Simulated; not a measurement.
# Geometry relaxation of CH5ClSi2

- system: CH5ClSi2
- method: PBE0/def2-SVP, RKS

Figures and captions count atoms from 1; the log counts them from 0 in places.

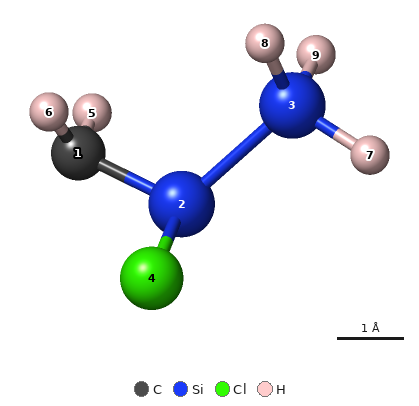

The starting structure (ball-and-stick view, seen at a tilt; atoms are numbered from 1 in the order of the input). Bond lengths as drawn: Cl–Si 2.07 Å, C–H 1.09 Å, C–Si 1.87 Å, H–Si 1.49 Å and Si–Si 2.34 Å.

Summary:

```json
{"quantity": "outcome", "value": "converged"}
{"quantity": "total energy", "value": "−1079.486118 hartree"}
{"quantity": "basis functions", "value": "93"}
{"quantity": "largest force", "value": "0.010 eV/Å"}
{"quantity": "SCF solution under orbital rotations", "value": "stable"}
{"quantity": "dipole moment", "value": "1.43 D"}
{"quantity": "hardware", "value": "1 thread of AMD EPYC (Zen 5), 32 GiB of memory available, shared host"}
{"quantity": "wall time", "value": "23 s"}
{"quantity": "peak memory", "value": "0.2 GiB"}
```

The input:
```yaml
crystal:
  periodic: [false, false, false]
  atoms:
    - {symbol: C, position_ang: [-0.817600, 1.375900, -0.759000]}
    - {symbol: Si, position_ang: [-0.393400, -0.447400, -0.745400]}
    - {symbol: Si, position_ang: [1.253500, -1.073900, 0.791400]}
    - {symbol: Cl, position_ang: [-2.123100, -1.512600, -0.330000]}
    - {symbol: H, position_ang: [0.078700, 1.966200, -0.965000]}
    - {symbol: H, position_ang: [-1.223500, 1.680800, 0.209700]}
    - {symbol: H, position_ang: [1.490500, -2.535600, 0.676400]}
    - {symbol: H, position_ang: [0.871400, -0.750900, 2.195100]}
    - {symbol: H, position_ang: [2.508200, -0.345800, 0.457800]}
basis:
  gaussian:
    orbitals: def2-SVP
hamiltonian:
  xc: {name: PBE0}
relax: {}
```

Run as:
```bash
dft run in.yaml --threads 1 --pin off --max-ram 3480MiB --events-out events.jsonl --progress --plain --runs-dir runs
```

Output:
```
The last accepted step is kept in runs//last_step.txt (removed where the run ends without a failure and the disk answers)
Functional definition: PBE0
  name "PBE0"
  parameter a = 0.25
  parameter kappa = 0.804
  parameter beta = 0.06672455060314922
  exchange = (1 - a)*pbe_x(kappa = kappa, mu = beta*pi^2/3) + a*exact_x
  correlation = pbe_c(beta = beta)
963 factors; integrals over basis functions are off by at most 3.4e-4 eV
mean field evaluation 1: about -29363.0380 eV, gradient 5.5e1 eV
mean field evaluation 2: about -29330.8647 eV, gradient 9.8e1 eV
mean field evaluation 4: about -29371.7718 eV, gradient 1.4e1 eV
mean field evaluation 8: about -29372.4404 eV, gradient 2.0e-1 eV
mean field evaluation 16: about -29372.4405 eV, gradient 8.4e-5 eV
mean field -29372.44052873 eV, -1079.4172800757 hartree, gradient 8.4e-5 eV, S^2 0.000000; 0 other end points of the search recorded, 0 dependent functions left out
the calculation of the forces begins
reference -29372.44055478 eV, -1079.4172810328 hartree; 28, 28 occupied and 65, 65 virtual orbitals, 963 factors
relax step   1: F+E_penalty+E_count = -29372.44052873 eV  Δ(F+E_penalty+E_count) = +0.000e0 eV  max|allowed force component| = 2.946e0 eV/Å  Δτ_max = 0.0000 Å  (28 SCF iters, accepted)
these checks for a lower state are left out or cut short: starts, cluster_reference, orbital_swaps, neighbouring_geometries, increment
963 factors; integrals over basis functions are off by at most 3.6e-4 eV
mean field -29373.20810139 eV, -1079.4454878507 hartree, gradient 2.4e-5 eV, S^2 0.000000; 0 other end points of the search recorded, 0 dependent functions left out
[... from here on the field's lines of each further geometry are left out, up to the last ...]
relax step   2: F+E_penalty+E_count = -29373.20810139 eV  Δ(F+E_penalty+E_count) = -7.676e-1 eV  max|allowed force component| = 2.239e0 eV/Å  Δτ_max = 0.1945 Å  (31 SCF iters, accepted)
relax step   3: F+E_penalty+E_count = -29373.59851682 eV  Δ(F+E_penalty+E_count) = -3.904e-1 eV  max|allowed force component| = 1.793e0 eV/Å  Δτ_max = 0.1948 Å  (30 SCF iters, accepted)
relax step   4: F+E_penalty+E_count = -29373.82511039 eV  Δ(F+E_penalty+E_count) = -2.266e-1 eV  max|allowed force component| = 1.233e0 eV/Å  Δτ_max = 0.2000 Å  (29 SCF iters, accepted)
relax step   5: F+E_penalty+E_count = -29373.99033198 eV  Δ(F+E_penalty+E_count) = -1.652e-1 eV  max|allowed force component| = 1.245e0 eV/Å  Δτ_max = 0.1946 Å  (28 SCF iters, accepted)
relax step   6: F+E_penalty+E_count = -29374.10753812 eV  Δ(F+E_penalty+E_count) = -1.172e-1 eV  max|allowed force component| = 1.032e0 eV/Å  Δτ_max = 0.1958 Å  (30 SCF iters, accepted)
relax step   7: F+E_penalty+E_count = -29374.22578398 eV  Δ(F+E_penalty+E_count) = -1.182e-1 eV  max|allowed force component| = 5.864e-1 eV/Å  Δτ_max = 0.2000 Å  (29 SCF iters, accepted)
relax step   8: F+E_penalty+E_count = -29374.28230723 eV  Δ(F+E_penalty+E_count) = -5.652e-2 eV  max|allowed force component| = 2.938e-1 eV/Å  Δτ_max = 0.2000 Å  (28 SCF iters, accepted)
relax step   9: F+E_penalty+E_count = -29374.30969628 eV  Δ(F+E_penalty+E_count) = -2.739e-2 eV  max|allowed force component| = 1.196e-1 eV/Å  Δτ_max = 0.1448 Å  (29 SCF iters, accepted)
relax step  10: F+E_penalty+E_count = -29374.31173843 eV  Δ(F+E_penalty+E_count) = -2.042e-3 eV  max|allowed force component| = 5.812e-2 eV/Å  Δτ_max = 0.0704 Å  (25 SCF iters, accepted)
relax step  11: F+E_penalty+E_count = -29374.31222395 eV  Δ(F+E_penalty+E_count) = -4.855e-4 eV  max|allowed force component| = 6.140e-2 eV/Å  Δτ_max = 0.0496 Å  (26 SCF iters, accepted)
relax step  12: F+E_penalty+E_count = -29374.31313342 eV  Δ(F+E_penalty+E_count) = -9.095e-4 eV  max|allowed force component| = 2.944e-2 eV/Å  Δτ_max = 0.0190 Å  (24 SCF iters, accepted)
relax step  13: F+E_penalty+E_count = -29374.31353672 eV  Δ(F+E_penalty+E_count) = -4.033e-4 eV  max|allowed force component| = 3.434e-3 eV/Å  Δτ_max = 0.0212 Å  (25 SCF iters, accepted)
relax step  14: F+E_penalty+E_count = -29374.31365246 eV  Δ(F+E_penalty+E_count) = -1.157e-4 eV  max|allowed force component| = 1.714e-2 eV/Å  Δτ_max = 0.0213 Å  (23 SCF iters, accepted)
relax step  15: F+E_penalty+E_count = -29374.31368263 eV  Δ(F+E_penalty+E_count) = -3.017e-5 eV  max|allowed force component| = 1.020e-2 eV/Å  Δτ_max = 0.0107 Å  (23 SCF iters, accepted)
the calculation of the forces begins
reference -29374.31371460 eV, -1079.4861183866 hartree; 28, 28 occupied and 65, 65 virtual orbitals, 963 factors
relax step  16: F+E_penalty+E_count = -29374.31368784 eV  Δ(F+E_penalty+E_count) = -5.205e-6 eV  max|allowed force component| = 7.052e-3 eV/Å  Δτ_max = 0.0082 Å  (23 SCF iters, accepted)
963 factors; integrals over basis functions are off by at most 5.9e-4 eV
mean field evaluation 128: about -29374.3137 eV, gradient 2.0e-5 eV
```

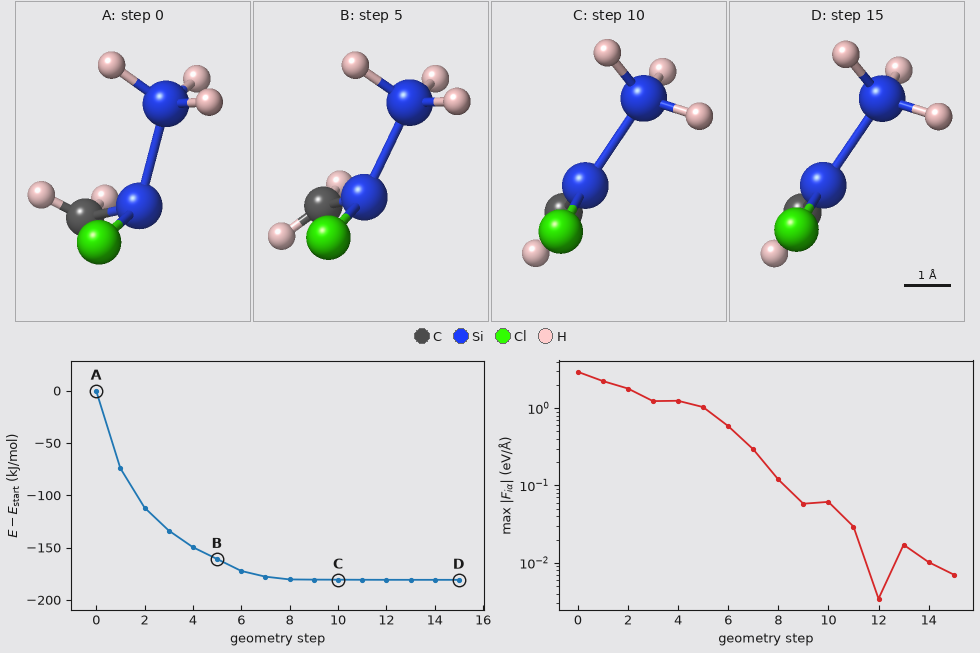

Frames of the relaxation (ball-and-stick view, seen at a tilt) above the curves, on which the letters mark them (the first geometry is step 0 here and step 1 in the log).

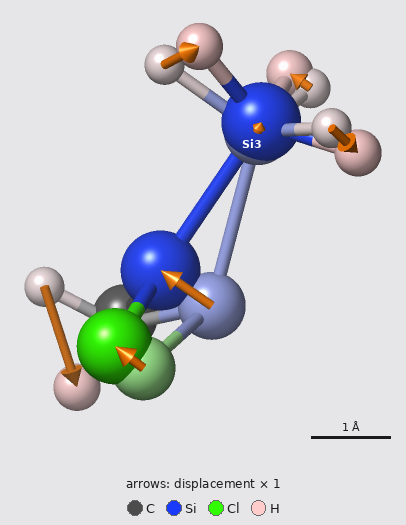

Start (faint) and end (solid) with the displacements as orange arrows, at true length (ball-and-stick view, seen at a tilt). The two geometries are laid on each other by the best rigid fit. After 15 geometry steps the energy has fallen by 180.7 kJ/mol. Largest force component: 2.9 eV/Å at the start, 0.0071 eV/Å at the end. The largest move after the best rigid fit is that of H6, 1.40 Å. Largest moves by element: H 1.40 Å, Si 0.80 Å, Cl 0.46 Å, C 0.14 Å. Among the contacts that change: C1–Si2 1.872 → 1.705 Å, Si2–Si3 2.338 → 2.324 Å, Si2–Cl4 2.073 → 2.065 Å, Si3–H7 1.485 → 1.493 Å. Among the angles that change: Si2–C1–H6 110.4° → 123.7°, C1–Si2–Cl4 108.2° → 121.0°, C1–Si2–Si3 115.2° → 126.7°. (Atoms are counted from 1 in the order of the input.)

```
mean field -29374.31368784 eV, -1079.4861174032 hartree, gradient 2.1e-5 eV, S^2 0.000000; 1 other end points of the search recorded, 0 dependent functions left out
the calculation of the forces begins
reference -29374.31371460 eV, -1079.4861183866 hartree; 28, 28 occupied and 65, 65 virtual orbitals, 963 factors
Total energy: -29374.31371460 eV, -1079.4861183866 hartree
Atom 0 at    -0.696100     1.377954    -0.706577 Å, force    -0.003477     0.005370     0.007052 eV/Å
Atom 1 at    -0.575899    -0.172600    -0.007321 Å, force     0.001047     0.001090     0.000172 eV/Å
Atom 2 at     1.341655    -1.161449     0.857328 Å, force     0.003098    -0.002802    -0.000569 eV/Å
Atom 3 at    -2.229010    -1.400304     0.148197 Å, force    -0.000489     0.000080    -0.000494 eV/Å
Atom 4 at     0.193786     2.011314    -0.776311 Å, force    -0.000491    -0.005689    -0.000943 eV/Å
Atom 5 at    -1.627213     1.797545    -1.096844 Å, force     0.001905    -0.000670    -0.004337 eV/Å
Atom 6 at     1.633560    -2.423312     0.114792 Å, force     0.000154     0.002860     0.002047 eV/Å
Atom 7 at     1.135713    -1.477207     2.301857 Å, force     0.000094     0.001027    -0.002972 eV/Å
Atom 8 at     2.468208    -0.195242     0.695881 Å, force    -0.001840    -0.001266     0.000043 eV/Å
Dipole moment:     0.288750    -0.017786     0.074406 e Å
```

Trajectory as extended XYZ (Å, eV, eV/Å), 16 frames, from step=1 to step=16:
```
9
Properties=species:S:1:pos:R:3:forces:R:3 step=1 energy=-29372.44053
C    -0.8176    1.3759   -0.7590    2.5859  -2.9464   0.9947
Si   -0.3934   -0.4474   -0.7454   -1.4568   2.9163   0.3980
Si    1.2535   -1.0739    0.7914    0.5386  -0.1578  -0.5683
Cl   -2.1231   -1.5126   -0.3300   -0.0211  -0.3022   0.1112
H     0.0787    1.9662   -0.9650    0.1010   0.2500  -0.4213
H    -1.2235    1.6808    0.2097   -1.5180   0.2273  -0.4476
H     1.4905   -2.5356    0.6764    0.0207  -0.1459   0.0555
H     0.8714   -0.7509    2.1951   -0.3000   0.0988  -0.0891
H     2.5082   -0.3458    0.4578    0.0497   0.0600  -0.0329
9
Properties=species:S:1:pos:R:3:forces:R:3 step=2 energy=-29373.20810
C    -0.6931    1.3401   -0.6966    0.2168  -1.2437   2.2388
Si   -0.4388   -0.4337   -0.6778   -0.3852   1.7617   0.1768
Si    1.2891   -1.0899    0.7566    0.0151  -0.1051  -0.2827
Cl   -2.1437   -1.5499   -0.2986   -0.0319  -0.0700   0.1498
H     0.1448    2.0013   -0.9446   -0.0395  -0.0125  -0.0845
H    -1.3922    1.7316    0.1273    0.1236  -0.2556  -1.9699
H     1.5036   -2.5585    0.6751    0.1084  -0.1033   0.0186
H     0.8425   -0.7453    2.1469   -0.0816  -0.0053  -0.1758
H     2.5325   -0.3389    0.4428    0.0744   0.0338  -0.0712
9
Properties=species:S:1:pos:R:3:forces:R:3 step=3 energy=-29373.59852
C    -0.6013    1.3049   -0.5715   -1.4911   1.1020   1.5377
Si   -0.4499   -0.4107   -0.6389    0.0785   0.0055   0.1993
Si    1.3018   -1.1071    0.7308   -0.0492  -0.0696  -0.0565
Cl   -2.1471   -1.5442   -0.2669   -0.0444   0.0005   0.1356
H     0.1668    2.0108   -0.9271   -0.1270  -0.1953   0.2428
H    -1.5250    1.7733   -0.0090    1.4475  -0.7127  -1.7929
H     1.5253   -2.5768    0.6736    0.1072  -0.0727  -0.0378
H     0.8337   -0.7519    2.1135    0.0154  -0.0628  -0.1499
H     2.5404   -0.3415    0.4265    0.0631   0.0051  -0.0783
9
Properties=species:S:1:pos:R:3:forces:R:3 step=4 energy=-29373.82511
C    -0.6232    1.3138   -0.5831   -1.0849   0.5718   1.0446
Si   -0.4617   -0.3982   -0.5934    0.0780   0.0959   0.2755
Si    1.3239   -1.1220    0.7163   -0.1274  -0.0845   0.0331
Cl   -2.1822   -1.4785   -0.1991   -0.0427  -0.1089   0.0301
H     0.2228    1.9857   -0.7884   -0.2424  -0.0421   0.0402
H    -1.6048    1.7612   -0.1920    1.2330  -0.3418  -1.1676
H     1.5765   -2.5882    0.6532    0.0831  -0.0315  -0.0889
H     0.8474   -0.7905    2.0993    0.0551  -0.0593  -0.0770
H     2.5460   -0.3266    0.4181    0.0482   0.0005  -0.0900
9
Properties=species:S:1:pos:R:3:forces:R:3 step=5 energy=-29373.99033
C    -0.6198    1.3370   -0.4988   -1.0471   0.4504  -0.0242
Si   -0.4681   -0.3779   -0.5171    0.0294   0.1704   0.3100
Si    1.3368   -1.1493    0.7276   -0.0691  -0.0446   0.0141
Cl   -2.1952   -1.4605   -0.1596   -0.0219  -0.1144   0.0088
H     0.2214    1.9925   -0.7811   -0.2889  -0.0650   0.2269
H    -1.6544    1.7929   -0.3775    1.2451  -0.2930  -0.4548
H     1.6257   -2.6072    0.6083    0.0224   0.0148  -0.0672
H     0.8599   -0.8479    2.1132    0.1186  -0.1001   0.0258
H     2.5386   -0.3229    0.4161    0.0116  -0.0184  -0.0394
9
Properties=species:S:1:pos:R:3:forces:R:3 step=6 energy=-29374.10754
C    -0.6607    1.3641   -0.5503   -0.4508   0.0473   0.0416
Si   -0.4876   -0.3532   -0.4216   -0.1441   0.6109   0.2042
Si    1.3474   -1.1673    0.7464   -0.0273  -0.0380   0.0334
Cl   -2.2106   -1.4602   -0.1114    0.0604  -0.0696  -0.0522
H     0.2316    2.0099   -0.6953   -0.5456  -0.2344   0.0539
H    -1.6852    1.8326   -0.5668    1.0321  -0.2710  -0.2323
H     1.6537   -2.6159    0.5505   -0.0362   0.0573  -0.0612
H     0.9220   -0.9306    2.1610    0.1293  -0.0892   0.0245
H     2.5341   -0.3226    0.4185   -0.0177  -0.0134  -0.0120
9
Properties=species:S:1:pos:R:3:forces:R:3 step=7 energy=-29374.22578
C    -0.6866    1.3980   -0.6007   -0.3785   0.0066   0.0177
Si   -0.5424   -0.2830   -0.2807    0.0014   0.1454   0.1720
Si    1.3318   -1.1617    0.7774    0.0258  -0.0465   0.0438
Cl   -2.1802   -1.5348   -0.0369    0.0914   0.1802  -0.0743
H     0.2368    1.9920   -0.7160   -0.3258  -0.1104   0.0374
H    -1.6622    1.9074   -0.7508    0.5864  -0.2010  -0.1030
H     1.6364   -2.5795    0.4184   -0.0499   0.0522  -0.0591
H     1.0054   -1.0941    2.2363    0.0556  -0.0336  -0.0166
H     2.5057   -0.2876    0.4842   -0.0065   0.0072  -0.0179
9
Properties=species:S:1:pos:R:3:forces:R:3 step=8 energy=-29374.28231
C    -0.7098    1.3858   -0.6395    0.0263   0.0255  -0.0129
Si   -0.5334   -0.2355   -0.1249   -0.1305   0.2460  -0.0535
Si    1.3658   -1.1721    0.8300   -0.2063   0.0339  -0.0983
Cl   -2.1855   -1.4607    0.0142   -0.0596  -0.1050   0.0177
H     0.2050    1.9916   -0.7024   -0.1735   0.0251  -0.0144
H    -1.6561    1.8603   -0.9451    0.2938  -0.1554   0.0341
H     1.5938   -2.5393    0.2612    0.0592   0.1191   0.1084
H     1.0669   -1.2325    2.2946    0.1590  -0.0956  -0.0310
H     2.4982   -0.2409    0.5428    0.0316  -0.0936   0.0497
9
Properties=species:S:1:pos:R:3:forces:R:3 step=9 energy=-29374.30970
C    -0.6963    1.3810   -0.6640    0.1088   0.0344   0.0105
Si   -0.5788   -0.2051   -0.0483    0.0622   0.0793  -0.0099
Si    1.3385   -1.1620    0.8437   -0.0440   0.1148   0.0503
Cl   -2.2178   -1.4509    0.0357   -0.0610  -0.0339   0.0049
H     0.1989    2.0151   -0.6976   -0.0800  -0.0716   0.0114
H    -1.6183    1.8227   -1.0454   -0.0631   0.0233  -0.0377
H     1.5884   -2.4830    0.2144    0.0426  -0.1196  -0.0673
H     1.1641   -1.3382    2.3132   -0.0013  -0.0288   0.0541
H     2.4661   -0.2228    0.5792    0.0358   0.0023  -0.0163
9
Properties=species:S:1:pos:R:3:forces:R:3 step=10 energy=-29374.31174
C    -0.7023    1.3839   -0.6865    0.0240  -0.0121   0.0041
Si   -0.5767   -0.1840   -0.0282   -0.0581  -0.0360   0.0350
Si    1.3411   -1.1629    0.8528    0.0124  -0.0116   0.0078
Cl   -2.2283   -1.4221    0.0927    0.0482   0.0151  -0.0212
H     0.1844    2.0245   -0.7051    0.0178   0.0085  -0.0407
H    -1.6203    1.8053   -1.1041   -0.0132   0.0020   0.0269
H     1.6079   -2.4639    0.1666   -0.0140   0.0435   0.0064
H     1.1655   -1.4086    2.3158   -0.0096   0.0016  -0.0184
H     2.4734   -0.2155    0.6271   -0.0074  -0.0110   0.0002
9
Properties=species:S:1:pos:R:3:forces:R:3 step=11 energy=-29374.31222
C    -0.7027    1.3835   -0.6915    0.0251  -0.0238   0.0088
Si   -0.5805   -0.1773   -0.0108   -0.0361   0.0307  -0.0335
Si    1.3401   -1.1570    0.8628    0.0210  -0.0614  -0.0094
Cl   -2.2254   -1.4251    0.0894    0.0345   0.0275   0.0224
H     0.1940    2.0103   -0.7517   -0.0436  -0.0033   0.0202
H    -1.6292    1.8124   -1.0858    0.0414  -0.0312   0.0060
H     1.6052   -2.4436    0.1482   -0.0114   0.0361   0.0266
H     1.1658   -1.4336    2.3222   -0.0093   0.0196  -0.0525
H     2.4775   -0.2130    0.6482   -0.0217   0.0058   0.0115
9
Properties=species:S:1:pos:R:3:forces:R:3 step=12 energy=-29374.31313
C    -0.6990    1.3810   -0.6910    0.0257   0.0130   0.0087
Si   -0.5807   -0.1786   -0.0110   -0.0034  -0.0086  -0.0244
Si    1.3409   -1.1601    0.8550   -0.0069  -0.0009   0.0226
Cl   -2.2251   -1.4245    0.0947    0.0148   0.0136   0.0076
H     0.1924    2.0163   -0.7337   -0.0294  -0.0171  -0.0033
H    -1.6233    1.8061   -1.0914    0.0035  -0.0035   0.0023
H     1.6089   -2.4501    0.1534   -0.0051   0.0048  -0.0026
H     1.1570   -1.4221    2.3141    0.0069  -0.0018  -0.0159
H     2.4737   -0.2112    0.6410   -0.0060   0.0006   0.0050
9
Properties=species:S:1:pos:R:3:forces:R:3 step=13 energy=-29374.31354
C    -0.6981    1.3811   -0.6948    0.0004  -0.0006  -0.0001
Si   -0.5772   -0.1780   -0.0148    0.0024   0.0022  -0.0010
Si    1.3406   -1.1610    0.8561    0.0034   0.0023  -0.0012
Cl   -2.2244   -1.4163    0.1142   -0.0030   0.0011   0.0011
H     0.1924    2.0152   -0.7497   -0.0023  -0.0020  -0.0014
H    -1.6252    1.8038   -1.0912    0.0010  -0.0016   0.0010
H     1.6167   -2.4419    0.1411    0.0000   0.0018  -0.0007
H     1.1491   -1.4404    2.3100   -0.0014  -0.0020  -0.0004
H     2.4709   -0.2056    0.6601   -0.0006  -0.0012   0.0025
9
Properties=species:S:1:pos:R:3:forces:R:3 step=14 energy=-29374.31365
C    -0.6973    1.3803   -0.7003   -0.0171  -0.0103  -0.0003
Si   -0.5758   -0.1753   -0.0124    0.0032   0.0070   0.0036
Si    1.3411   -1.1610    0.8569    0.0099  -0.0083  -0.0044
Cl   -2.2258   -1.4082    0.1329   -0.0036  -0.0004  -0.0012
H     0.1922    2.0139   -0.7643    0.0143   0.0060  -0.0008
H    -1.6266    1.8004   -1.0943    0.0006  -0.0008   0.0003
H     1.6248   -2.4326    0.1271   -0.0007   0.0090   0.0052
H     1.1413   -1.4598    2.3059   -0.0012   0.0007  -0.0036
H     2.4710   -0.2011    0.6796   -0.0054  -0.0029   0.0013
9
Properties=species:S:1:pos:R:3:forces:R:3 step=15 energy=-29374.31368
C    -0.6969    1.3798   -0.7024   -0.0102  -0.0067  -0.0043
Si   -0.5756   -0.1737   -0.0098    0.0024   0.0031   0.0021
Si    1.3413   -1.1616    0.8570    0.0079  -0.0051  -0.0021
Cl   -2.2270   -1.4039    0.1416   -0.0038  -0.0002  -0.0009
H     0.1930    2.0126   -0.7718    0.0080   0.0020   0.0021
H    -1.6269    1.7987   -1.0960    0.0004   0.0006   0.0014
H     1.6301   -2.4281    0.1205   -0.0017   0.0089   0.0045
H     1.1375   -1.4695    2.3036    0.0006   0.0012  -0.0044
H     2.4691   -0.1977    0.6883   -0.0036  -0.0038   0.0017
9
Properties=species:S:1:pos:R:3:forces:R:3 step=16 energy=-29374.31369
C    -0.6961    1.3780   -0.7066   -0.0035   0.0054   0.0071
Si   -0.5759   -0.1726   -0.0073    0.0010   0.0011   0.0002
Si    1.3417   -1.1614    0.8573    0.0031  -0.0028  -0.0006
Cl   -2.2290   -1.4003    0.1482   -0.0005   0.0001  -0.0005
H     0.1938    2.0113   -0.7763   -0.0005  -0.0057  -0.0009
H    -1.6272    1.7975   -1.0968    0.0019  -0.0007  -0.0043
H     1.6336   -2.4233    0.1148    0.0002   0.0029   0.0020
H     1.1357   -1.4772    2.3019    0.0001   0.0010  -0.0030
H     2.4682   -0.1952    0.6959   -0.0018  -0.0013   0.0000
```
